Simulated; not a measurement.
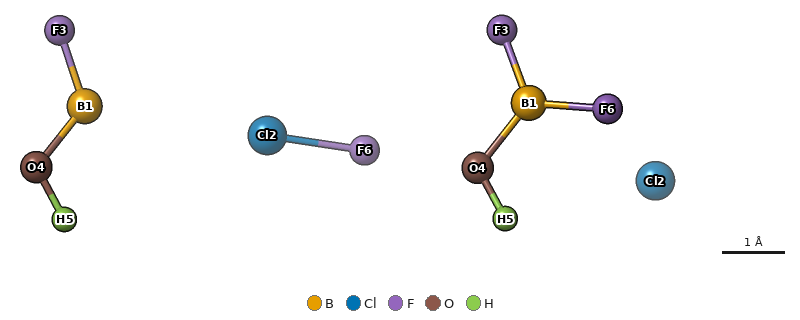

Two geometries of BHOClF₂ (multiplicity 2), drawn at one scale. One is the start of a relaxation, the other its converged end. A ball-and-stick model, seen at a tilt.

Computed with an electronic-structure code, UKS r2SCAN/def2-SVP. (collinear spin; force threshold 0.03 eV/Å; at most 50 steps)

Question: Which geometry has the lower energy?

Answer: The right one is the relaxed one. The run was meant to prepare an end point of a later path (reaction) calculation, from a guessed geometry; whether the relaxed structure still is that end point isn't judged here. The largest move after the best rigid fit is that of F6, 2.90 Å. By element the largest moves are F 2.90 Å, Cl 1.42 Å, B 0.75 Å, O 0.70 Å, H 0.67 Å. Some distances before and after: B1–F6 4.641 → 1.343 Å, Cl2–F6 1.601 → 2.701 Å, B1–F3 1.307 → 1.318 Å, B1–O4 1.332 → 1.342 Å. New bonds form, among them: B1–F6 (4.64 → 1.34 Å). Bonds break, among them: Cl2–F6 (1.60 → 2.70 Å). Among the angles between lasting bonds that change: F3–B1–O4 123.7° → 120.3°. The energy falls by 109.7 kcal/mol in 31 geometry steps. Largest force component: 3.5 eV/Å at the start, 0.025 eV/Å at the end.

Limits of the set-up: the start holds two separate molecules, 3.0 Å apart at their closest, whose relative position is a soft coordinate and is computed without a dispersion correction.

The r2SCAN/def2-SVP relaxation behind this (6 atoms in its input) took 1.9 min of wall time on 4 threads of Arm Neoverse V1, with a peak memory of 0.25 GiB. Command: `dft run input.yaml --threads 4 --pin off --max-ram 5120MiB --backend cpu --events-out ev --progress --plain --runs-dir out`. The host was shared with other jobs. The program was a development build.
